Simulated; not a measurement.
**The germanene monolayer between two gates**

How does the germanene monolayer take up charge from its gate?

Method: plane-wave DFT, PBE-D3(BJ), built-in PAW.

**1. The structure**

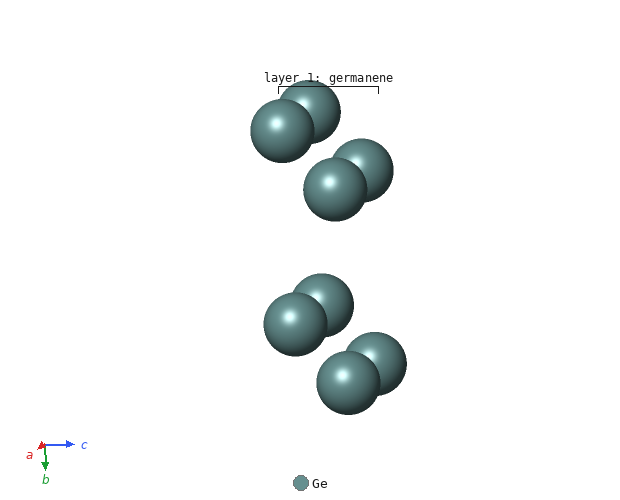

The starting structure, seen from the side, with the c axis across the page (germanium teal). 2×2×1 cells are drawn.

The cell holds 2 atoms: 2 Ge. Its edges and angles: a = 4.060 Å, b = 4.060 Å, c = 32.390 Å, α = 90.0°, β = 90.0°, γ = 120.0°. Vacuum lies along c.

**2. Relaxing the slab**

The starting cell is a guess, so the in-plane lattice and the atoms are relaxed first, with the slab cut off from its images along the normal.

Contents of input.yaml:

```yaml
crystal:
  lattice:
    - [4.06, 0.0, 0.0]
    - [-2.03, 3.5160631394, 0.0]
    - [0.0, 0.0, 32.3899999992]
  atoms:
    - { symbol: Ge, position: [0.6666666667, 0.3333333333, 0.4893485644] }
    - { symbol: Ge, position: [0.3333333333, 0.6666666667, 0.5106514356] }
  periodic: [true, true, false]
kpoints:
  mp_grid: { grid: [12, 12, 1] }
hamiltonian:
  xc: pbe
  dispersion: d3bj
scf:
  occupations: { method: fermi_dirac, width: 0.05 }
  convergence: { dr2_threshold: 1.0e-09 }
relax:
  f_tol: 0.004
  max_steps: 90
  cell: {}
output:
  write_potential: true
  write_density: true
  volumetric_format: npy
```

Launch:

```console
$ dft run input.yaml --threads 4 --pin off --max-ram 16384MiB --backend cpu --events-out ev --progress --plain --runs-dir out
```

Numbers of over 12 decimals in the logs are rounded to 6 here.

What it wrote:

```text
Warning: relax.cell: scf.convergence.dr2_threshold = 1e-9 eV is looser than the 1.75014723173e-10 eV advised for a relaxation that steers and ends on the stress (1e-10 eV for each atom of the cell: 2, times the square of relax.cell.stress_2d_tol = 0.05 N/m over 10.7 Å (the atoms' height at the walk's start and 5 Å past either face), 4.677e-2 GPa, over a crystal's default 0.05). What an SCF threshold leaves in a stress goes as its square root, and in the free energy as the threshold itself, and one threshold admits the most on a small cell: [figures from the program's tests cut] Set scf.convergence.dr2_threshold to 1.75014723173e-10 eV or tighter. [rest of the remark cut]
Engine: dft, aarch64-unknown-linux-gnu
Pseudopotentials: kind: paw
Pseudopotential: Ge, paw, valence charge 14, recommended cutoff 420 eV (normal), Ge.paw
Functional definition: PBE
  parameter kappa = 0.804
  parameter beta = 0.066725
  exchange = pbe_x(kappa = kappa, mu = beta*pi^2/3)
  correlation = pbe_c(beta = beta)
Crystal: 2 atoms, lattice volume = 462.374 Å³
Basis set: ecut = 420 eV, 9025 PW (Γ), exchange–correlation on 60×60×450 points (8 copies of the dense FFT grid, shifted against one another)
Bands: 18, of which v1, the nominal top of the filled ones, is band 14 counted from 1 (13 counted from 0)
Symmetry: 12 space group operations
Space group: P-3m1 (ITA 164), of the structure as read, at distance tolerance 7.7e-5 Å
k-points: 19 of 144
Non-local potential: Ge, projectors of the file, l = 0: 2, l = 1: 2, l = 2: 3, l = 3: 1
PAW form: soft (Blöchl's): semilocal exchange-correlation on the pseudo side does not see the compensation charge
PAW one-centre angular grid: Ge, 590 points (default); XC on 64 Gauss nodes
Initial density: superposition of atomic densities (neutral atoms: chi_scale 0, normalization atom), corrected by the library's trained network
Initial wavefunctions: pseudopotential atomic-orbital guess
Functional: x = pbe(κ = 0.804, μ = 0.219515), c = pbe(β = 0.066725)
SCF iter   1: F=—  HF=-8589.314111 eV  |F-HF|=—  |Δ(HF+E_count)|=         —  Δρ=7.25e-4  dr2=3.59e-3  ethr=1.77e-3  ⟨swp⟩=8.6  Hψ=2050  notcnv=0
preconditioner: auto → LDOS  [metal: Δε(μ)=0.467 eV  Ē_g=8.392 eV  σ=0.050 eV  W_gap=0.50  n_scr=16 (ndim 8)  ℏωp=4.9 eV  f_vac=0.844  D(μ)=0.28/eV (n_scr^D=2)  β→1.0]
SCF iter   2: F=—  HF=-8589.312674 eV  |F-HF|=—  |Δ(HF+E_count)|=   1.44e-3  Δρ=3.76e-4  dr2=4.98e-4  ethr=1.28e-5  ⟨swp⟩=3.1  Hψ=957  notcnv=0
SCF iter   3: F=—  HF=-8589.312507 eV  |F-HF|=—  |Δ(HF+E_count)|=   1.67e-4  Δρ=9.80e-5  dr2=4.95e-5  ethr=1.78e-6  ⟨swp⟩=2.6  Hψ=668  notcnv=0
SCF iter   4: F=—  HF=-8589.312499 eV  |F-HF|=—  |Δ(HF+E_count)|=   8.20e-6  Δρ=2.57e-5  dr2=2.51e-6  ethr=1.77e-7  ⟨swp⟩=3.0  Hψ=687  notcnv=0
SCF iter   5: F=—  HF=-8589.312492 eV  |F-HF|=—  |Δ(HF+E_count)|=   6.89e-6  Δρ=5.03e-6  dr2=9.58e-8  ethr=8.95e-9  ⟨swp⟩=3.6  Hψ=870  notcnv=0
SCF iter   6: F=—  HF=-8589.312492 eV  |F-HF|=—  |Δ(HF+E_count)|=   1.76e-7  Δρ=1.64e-6  dr2=9.84e-9  ethr=3.42e-10  ⟨swp⟩=2.7  Hψ=634  notcnv=0
SCF iter   7: F=-8589.312492 eV  HF=-8589.312492 eV  |F-HF|=2.07e-9  |Δ(HF+E_count)|=   2.12e-8  Δρ=1.99e-7  dr2=1.87e-10  ethr=3.57e-12  ⟨swp⟩=8.9  Hψ=2666  notcnv=0
SCF 1 converged in 7 iterations: F = -8589.312492 eV  dr2 = 1.87e-10
  greatest PAW one-centre occupation: 0.998 electrons in one spin orbital (limit 2), on the Ge atom at site 1 (counted from 0), in its partial waves of l = 2
relax step   1: F+E_penalty+E_count = -8589.31249203 eV  Δ(F+E_penalty+E_count) = +0.000e0 eV  max|allowed force component| = 6.594e-2 eV/Å  Δτ_max = 0.0000 Å  P = -0.649 N/m  Ω = 462.374 Å³  fix = [c, alpha, beta]  reactions: c -0.000 N/m  (7 SCF iters, accepted)
Crystal: 2 atoms, lattice volume = 457.871 Å³
Basis set: ecut = 420 eV, 8989 PW (Γ), exchange–correlation on 60×60×450 points (8 copies of the dense FFT grid, shifted against one another)
Initial density: handed on by an earlier stage of this run
Initial wavefunctions: those handed on with the density
iter 1 solved again at ethr=9.02e-7 eV; its pass at ethr=3.10e-3 eV (dr2=2.53e-4 eV) is discarded
SCF iter   1: F=—  HF=-8589.316931 eV  |F-HF|=—  |Δ(HF+E_count)|=         —  Δρ=1.73e-4  dr2=2.67e-4  ethr=9.02e-7  ⟨swp⟩=3.2  Hψ=2185  notcnv=0
preconditioner: auto → LDOS  [metal: Δε(μ)=0.455 eV  Ē_g=8.455 eV  σ=0.050 eV  W_gap=0.50  n_scr=16 (ndim 8)  ℏωp=4.9 eV  f_vac=0.840  D(μ)=0.28/eV (n_scr^D=2)  β→1.0]
SCF iter   2: F=—  HF=-8589.316872 eV  |F-HF|=—  |Δ(HF+E_count)|=   5.83e-5  Δρ=9.16e-5  dr2=6.59e-5  ethr=9.02e-7  ⟨swp⟩=2.9  Hψ=676  notcnv=0
SCF iter   3: F=—  HF=-8589.316881 eV  |F-HF|=—  |Δ(HF+E_count)|=   8.92e-6  Δρ=1.50e-5  dr2=1.12e-6  ethr=2.35e-7  ⟨swp⟩=2.9  Hψ=651  notcnv=0
SCF iter   4: F=—  HF=-8589.316874 eV  |F-HF|=—  |Δ(HF+E_count)|=   7.57e-6  Δρ=3.65e-6  dr2=4.11e-8  ethr=4.01e-9  ⟨swp⟩=3.1  Hψ=724  notcnv=0
SCF iter   5: F=—  HF=-8589.316874 eV  |F-HF|=—  |Δ(HF+E_count)|=   1.78e-8  Δρ=1.11e-6  dr2=3.39e-9  ethr=1.47e-10  ⟨swp⟩=3.1  Hψ=779  notcnv=0
SCF iter   6: F=-8589.316874 eV  HF=-8589.316874 eV  |F-HF|=1.36e-9  |Δ(HF+E_count)|=   1.30e-8  Δρ=2.21e-7  dr2=1.33e-10  ethr=3.57e-12  ⟨swp⟩=9.7  Hψ=2136  notcnv=0
SCF 2 converged in 6 iterations: F = -8589.316874 eV  dr2 = 1.33e-10
relax step   2: F+E_penalty+E_count = -8589.31687377 eV  Δ(F+E_penalty+E_count) = -4.382e-3 eV  max|allowed force component| = 4.118e-2 eV/Å  Δτ_max = 0.0003 Å  P = -0.334 N/m  Ω = 457.871 Å³  energy of the carried Pulay correction = +7.100e-5 eV  fix = [c, alpha, beta]  reactions: c -0.000 N/m  (6 SCF iters, accepted)
Crystal: 2 atoms, lattice volume = 453.425 Å³
Basis set: ecut = 420 eV, 8905 PW (Γ), exchange–correlation on 60×60×450 points (8 copies of the dense FFT grid, shifted against one another)
iter 1 solved again at ethr=7.84e-7 eV; its pass at ethr=3.10e-3 eV (dr2=2.19e-4 eV) is discarded
SCF iter   1: F=—  HF=-8589.318444 eV  |F-HF|=—  |Δ(HF+E_count)|=         —  Δρ=1.90e-4  dr2=2.31e-4  ethr=7.84e-7  ⟨swp⟩=3.2  Hψ=2205  notcnv=0
preconditioner: auto → LDOS  [metal: Δε(μ)=0.455 eV  Ē_g=8.509 eV  σ=0.050 eV  W_gap=0.50  n_scr=16 (ndim 8)  ℏωp=4.9 eV  f_vac=0.840  D(μ)=0.28/eV (n_scr^D=2)  β→1.0]
SCF iter   2: F=—  HF=-8589.318417 eV  |F-HF|=—  |Δ(HF+E_count)|=   2.76e-5  Δρ=8.71e-5  dr2=5.57e-5  ethr=7.84e-7  ⟨swp⟩=2.3  Hψ=624  notcnv=0
SCF iter   3: F=—  HF=-8589.318424 eV  |F-HF|=—  |Δ(HF+E_count)|=   7.62e-6  Δρ=1.60e-5  dr2=1.26e-6  ethr=1.99e-7  ⟨swp⟩=3.1  Hψ=677  notcnv=0
SCF iter   4: F=—  HF=-8589.318417 eV  |F-HF|=—  |Δ(HF+E_count)|=   7.32e-6  Δρ=3.46e-6  dr2=3.61e-8  ethr=4.49e-9  ⟨swp⟩=3.0  Hψ=710  notcnv=0
SCF iter   5: F=—  HF=-8589.318417 eV  |F-HF|=—  |Δ(HF+E_count)|=   3.74e-8  Δρ=1.00e-6  dr2=2.69e-9  ethr=1.29e-10  ⟨swp⟩=3.3  Hψ=780  notcnv=0
SCF iter   6: F=-8589.318417 eV  HF=-8589.318417 eV  |F-HF|=1.24e-9  |Δ(HF+E_count)|=   9.18e-9  Δρ=2.01e-7  dr2=1.08e-10  ethr=3.57e-12  ⟨swp⟩=9.7  Hψ=2099  notcnv=0
SCF 3 converged in 6 iterations: F = -8589.318417 eV  dr2 = 1.08e-10
relax step   3: F+E_penalty+E_count = -8589.31841707 eV  Δ(F+E_penalty+E_count) = -1.543e-3 eV  max|allowed force component| = 1.122e-2 eV/Å  Δτ_max = 0.0036 Å  P = +0.020 N/m  Ω = 453.425 Å³  energy of the carried Pulay correction = +1.418e-4 eV  fix = [c, alpha, beta]  reactions: c +0.000 N/m  (6 SCF iters, accepted)
[...]
relax step   4: F+E_penalty+E_count = -8589.31843272 eV  Δ(F+E_penalty+E_count) = -1.564e-5 eV  max|allowed force component| = 1.909e-3 eV/Å  Δτ_max = 0.0016 Å  P = +0.001 N/m  Ω = 453.543 Å³  energy of the carried Pulay correction = +1.399e-4 eV  fix = [c, alpha, beta]  reactions: c +0.000 N/m  (5 SCF iters, accepted)
Basis set: ecut = 420 eV, 8905 PW (Γ), exchange–correlation on 54×54×450 points (8 copies of the dense FFT grid, shifted against one another)
Initial wavefunctions: pseudopotential atomic-orbital guess (no wavefunctions were taken with the density)
iter 1 solved again at ethr=1.97e-7 eV; its pass at ethr=3.10e-3 eV (dr2=5.52e-5 eV) is discarded
SCF iter   1: F=—  HF=-8589.318342 eV  |F-HF|=—  |Δ(HF+E_count)|=         —  Δρ=4.08e-6  dr2=2.10e-8  ethr=1.97e-7  ⟨swp⟩=4.9  Hψ=3307  notcnv=0
eigensolver tolerance schedule: the retry pair's looser diagonalisation over-reported the residual by 2627.89 of it (diagonalisation noise at 0.20 of the residual, at the tolerance the schedule requests for it); recorded, not acted on — ethr = c·dr2/N_el stays at c = 1.0e-1
SCF iter   2: F=—  HF=-8589.318294 eV  |F-HF|=—  |Δ(HF+E_count)|=   4.86e-5  Δρ=2.06e-6  dr2=1.13e-8  ethr=7.50e-11  ⟨swp⟩=3.9  Hψ=944  notcnv=0
SCF iter   3: F=—  HF=-8589.318294 eV  |F-HF|=—  |Δ(HF+E_count)|=   1.08e-8  Δρ=8.59e-7  dr2=2.20e-9  ethr=4.02e-11  ⟨swp⟩=2.1  Hψ=613  notcnv=0
SCF iter   4: F=-8589.318294 eV  HF=-8589.318294 eV  |F-HF|=5.29e-10  |Δ(HF+E_count)|=   3.18e-9  Δρ=1.75e-7  dr2=1.09e-10  ethr=3.57e-12  ⟨swp⟩=15.7  Hψ=2674  notcnv=0
SCF 5 converged in 4 iterations: F = -8589.318294 eV  dr2 = 1.09e-10
relax step   5: F+E_penalty+E_count = -8589.31829381 eV  Δ(F+E_penalty+E_count) = +1.389e-4 eV  max|allowed force component| = 1.888e-3 eV/Å  Δτ_max = 0.0000 Å  P = +0.001 N/m  Ω = 453.543 Å³  fix = [c, alpha, beta]  reactions: c +0.000 N/m  stress off target by 9.76e-4 N/m on what of the cell is left free  SCF on the basis re-selected at this cell (its energy is not comparable with the rows above)  (4 SCF iters)
basis re-selected at this cell: Δ(F+E_penalty+E_count) = +1.389e-4 eV, ΔP = +0.000 N/m vs the last step (what re-selecting the basis moved, of the pressure what is left beyond the Pulay correction that the steps carried, after the strain that the cell walked since its last selection, with what the two solves' SCF thresholds leave and, on support functions, any second-order correction that the steps lacked; it is no measure of the basis error at this ecutwfc). The dense FFT grid was sized anew with the basis: this SCF ran on 27×27×225 points, the steps before it on 30×30×225, so part of this shift can come from that change (see relax.cell in the input reference). [rest of the remark cut]
SCF converged after 4 iterations
Free energy (F): -8589.318294 eV
Harris-Foulkes:  -8589.318294 eV  (|F-HF|=5.29e-10)
Internal energy: -8589.316358 eV  (E = F + TS)
E sigma→0 (E₀):  -8589.317326 eV
Entropy (-TS):   -0.001936 eV (-0.968 meV/atom)
Fermi energy:    -4.465086 eV
--- Per-component energies (eV) ---
  E_band       = -651.409720
  E_kinetic    = 220.272982
  E_local      = -42444.020175  (includes V_loc(G=0)·N_el)
  E_nonlocal   = 834.370912
  E_hartree    = 20742.746414
  E_xc         = -149.595334
  E_vxc        = -126.906380  (∫ρ·V_xc dr)
  E_paw        = -4036.834875  (= ΣΔE_a)
  E_vpaw       = -620.620475  (= ΣTr[D̂ρ^β])
  E_aug_tail   = 0.000632  (compensation charges beyond the density's cutoff)
  E_ewald      = 16244.051581
  E_disp       = -0.308496  (pairwise vdW)
  E_smearing   = -0.001936  (= −TS)
  E_closure    = 0.000000  (closes the sum)
  Σ components = -8589.318294   (vs F -8589.318294, Δ=0.00e0)
--- Forces (eV/Å), atoms counted from 1 ---
  atom   1  Ge     0.00000000     0.00000000     0.00188761
  atom   2  Ge     0.00000000     0.00000000    -0.00188761
  max |Σ_I F_I| component: 0.00e0 eV/Å
--- 2D stress c σ (N/m, compression-positive) ---
        0.000976       0.000000      -0.000000
       -0.000000       0.000976      -0.000000
       -0.000000      -0.000000       0.000000
  P = ½ c Tr σ = 0.0010 N/m
--- Band table (eV; the first three rows and the last of 19) ---
  k-point 0: bands = [... 10 lower, -15.7746, -7.9977, -4.9004, -4.9004, -3.8621, -2.1636, -0.5528, -0.5528]
  k-point 1: bands = [... 10 lower, -15.6978, -8.0479, -5.7683, -5.0612, -3.0010, -2.1267, -0.6500, -0.2603]
  k-point 2: bands = [... 10 lower, -15.4694, -8.4300, -6.5493, -5.4306, -2.4179, -2.0573, -0.3752, 0.0923]
  k-point 18: bands = [... 10 lower, -12.7017, -12.7017, -8.2089, -4.4651, -4.4651, -0.0545, 1.8735, 1.8735]
  the weakly bound empty levels are not read free of the cell's end (no_gap_told)
--- Relaxed structure (4 steps of the walk, 4 accepted, 1 SCFs on fresh bases) ---
  F+E_penalty+E_count = -8589.31829381 eV   max|allowed force component| = 1.888e-3 eV/Å   (the final SCF, on the basis selected at the relaxed cell)
  cell:  # Å, volume = 453.5430 Å³
    - [4.021041, 0, 0]
    - [-2.010520, 3.482323, 0]
    - [0, 0, 32.3899999992]
  atoms:
    - { symbol: Ge, position: [0.666667, 0.333333, 0.489417] }
    - { symbol: Ge, position: [0.333333, 0.666667, 0.510583] }
```

Run time: 12 s. Hardware: 4 threads of Arm Neoverse V1, shared host; peak memory 0.75 GiB; 44 s of CPU time.

The steps of the relaxation:

```csv
step,energy less that of the first step (eV),largest force component (eV/Å),volume (Å³)
1,0.0000,0.0659,462.37
2,-0.0044,0.0412,457.87
3,-0.0059,0.0112,453.42
4,-0.0059,0.0019,453.54
5*,-0.0058,0.0019,453.54
```

Relaxation steps marked * repeat the geometry before them on a plane-wave basis chosen anew for their cell, so energy and pressure can jump there.

The run keeps the 12 symmetry operations that it works with, so distortions that break them were not tested.

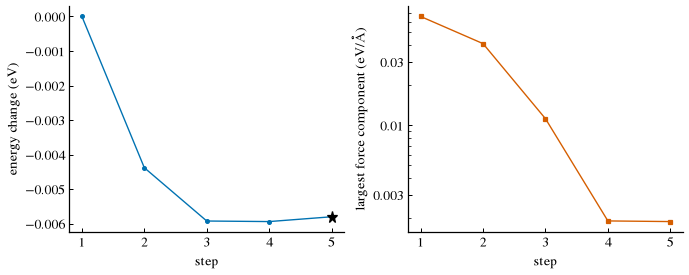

Energy and largest force along the relaxation. Stars mark steps on a basis chosen anew.

```csv
cell as run,before,after,change
a (Å),4.060,4.021,-1.0 %
b (Å),4.060,4.021,-1.0 %
```

Final coordinates:

```xyz
2
Lattice="4.0210 0.0000 0.0000 -2.0105 3.4823 0.0000 0.0000 0.0000 32.3900" Properties=species:S:1:pos:R:3
Ge    2.0105    1.1608   15.8522
Ge    0.0000    2.3215   16.5378
```

This step gave:

| Quantity | Value |
| --- | --- |
| energy at zero smearing | -8589.3173 eV |

The lattice constant a goes from 4.060 to 4.021 Å.

(Part 1 of 3 ends here.)

[Logs are printed without paths, hosts, clocks, repeated set-up lines and the standing remarks that a program may print on its own settings, such as how far it seeks lower states.]

[Hosts, paths, dates, database ids (printed as entryN), source tags and the programs' standing remarks are cut or masked in the printed files.]

[Maps of the electrostatic potential energy from the program leave out the sawtooth potential of an applied field or a dipole correction, so their vacuum need not be flat; planar profiles and work functions include it.]
